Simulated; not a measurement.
# The band structure of SbAs

A single layer of SbAs with a hexagonal cell, 1.5 Å from its lowest to its highest nuclei, with a = 3.831 Å in the plane. These bands were computed with PBE (a plane-wave cutoff of 420 eV and 6 × 6 × 1 k-points). Dots are the computed points. Zero is the top of the valence band.

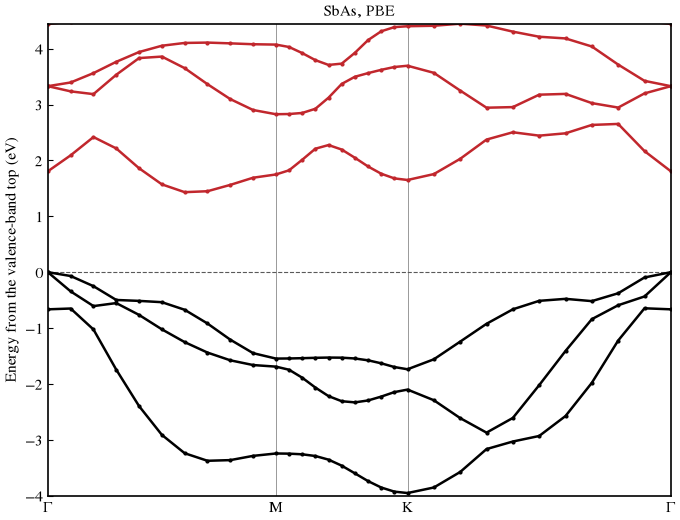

On the lines shown, the highest filled state is at Γ, the lowest empty one between M and Γ (about 40 % of the way from M). The gap between them is 1.43 eV and indirect; the smallest vertical gap is 1.81 eV, at Γ. The top valence bands (3 of them) reach down to −4.0 eV. Gaps from PBE tend to fall short of measured ones, often by a third or more. Spin–orbit coupling is left out.

```
point  highest filled (eV)  lowest empty (eV)  difference (eV)
    Γ                 0.00               1.81             1.81
    M                −1.55               1.75             3.29
    K                −1.74               1.65             3.39
```

Measured cost: 3.5 s on 4 threads of Arm Neoverse V1, shared host (SCF and bands, PBE, SbAs, 2 atoms, k-mesh 6×6×1, cutoff 420 eV).
